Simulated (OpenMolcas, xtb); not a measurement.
AlH2Cl (SMILES [AlH2][Cl]): methods side by side

The species is AlH2Cl (4 atoms), meant as a singlet with charge 0. SMILES: `[AlH2][Cl]`. Geometry: a GFN2-xTB relaxation, a rough one for these elements and not checked as a minimum.

Quantity: the HOMO–LUMO gap, in eV. The values are calculated.

```tsv
level	kind	program	value (eV)
GFN1-xTB	semi-empirical	xtb	6.40
HF/STO-3G	Hartree–Fock	OpenMolcas	17.34
SVWN5/STO-3G	LDA	OpenMolcas	6.64
PBE/STO-3G	GGA	OpenMolcas	6.94
r2SCAN/STO-3G	meta-GGA	OpenMolcas	7.74
M06-2X/STO-3G	hybrid meta-GGA	OpenMolcas	11.71
PBE0/STO-3G	global hybrid	OpenMolcas	9.52
B2PLYP/STO-3G	double hybrid	OpenMolcas	12.38
```

The values span 6.40 to 17.34 eV. All rows use very small basis sets, so even the best lies far from the true value. Orbital gaps aren't excitation energies, and those of double hybrids come from the SCF part alone; they tend to grow with the share of exact exchange.

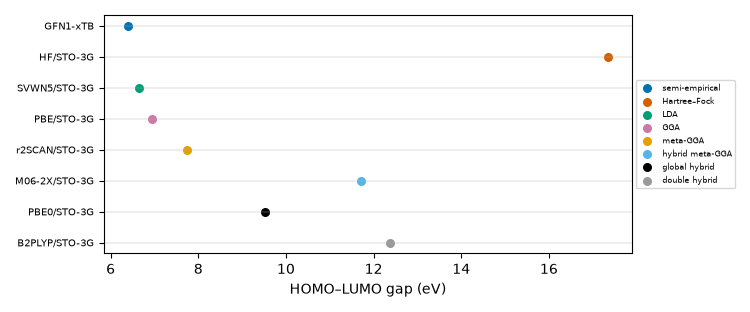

The values of the table, level by level.

Wall time of the runs with 4 atoms in the input: OpenMolcas (7 runs), 1.3 to 3.3 s each. They ran on one thread of Arm Neoverse V2. The times give a sense of scale. The hosts were shared with other jobs.
